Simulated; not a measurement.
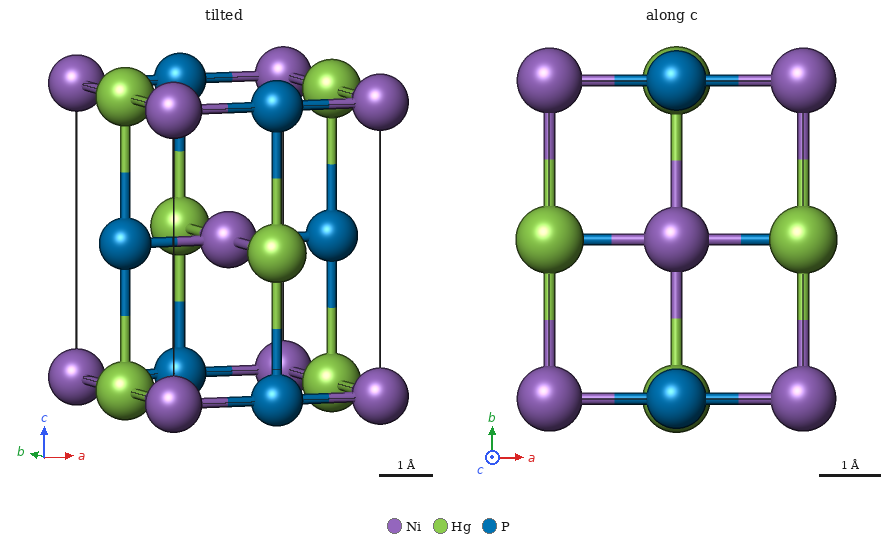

The figure gives a ball-and-stick picture of the atoms, viewed slightly off an axis and along the c axis. One conventional unit cell is framed, with atoms on its boundary repeated. Cell: a = 4.16 Å, b = 5.22 Å, c = 5.58 Å, α = 90.00°, β = 90.00°, γ = 90.00°.

Starting structure: a random cell made by a generator, so it need not be a real form of the compound. Earlier steps of the study may have refined or changed the cell and positions. A calculation with the program used it as input.

### Describe the arrangement of the atoms.

The solid is NiHgP. Space group Immm (No. 71), lattice body-centred orthorhombic. Content of the cell: 2 Ni, 2 Hg, 2 P (Z = 2). The coordination shell of Ni holds two P and two Hg in a distorted square planar arrangement (about 2.1 Å to P, 2.6 Å to Hg). The neighbours of Hg are two P and two Ni in a distorted square planar arrangement (about 2.8 Å to P, 2.6 Å to Ni). The neighbours of P are two Ni and two Hg in a distorted square planar arrangement (about 2.1 Å to Ni, 2.8 Å to Hg). The bonds build a three-dimensional framework.

Electronic-structure method: DFT PBE, scalar-relativistic, plane waves, PAW. Parameters: a cutoff energy of 420 eV, k-points about 0.14 Å⁻¹ apart, Gaussian smearing of 0.1 eV, no spin polarisation (a spin-restricted run, not always the ground state).

### Predict the gap.

A metal: bands cross the Fermi level.

### How are the electrons shared out in a Bader analysis?

Ni +0.14 e; Hg +0.13 e; P -0.27 e.

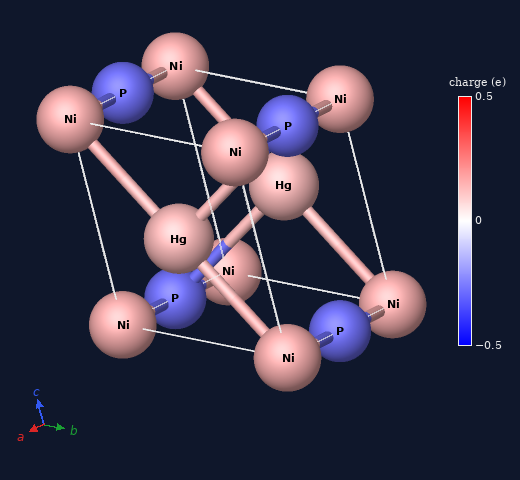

The atoms coloured by those charges. The run's cell of 3 atoms is drawn in a reduced setting, so axes and origin can differ from the first picture.

### Are forces and stress small enough to call this relaxed?

Yes. All forces vanish to within 0.01 eV/Å. The pressure is 0.0 GPa, close to zero.

Time and hardware: the PBE single point behind this (3 atoms in its input) needed 2.1 min of wall time on one thread of Arm Neoverse V1, with a peak memory of 1 GiB. The command was `dft run input.yaml --threads 1 --pin off --max-ram 2560MiB --backend cpu --events-out ev --progress --plain --runs-dir out`. The host was shared, so the time is rough. The program was a development build.
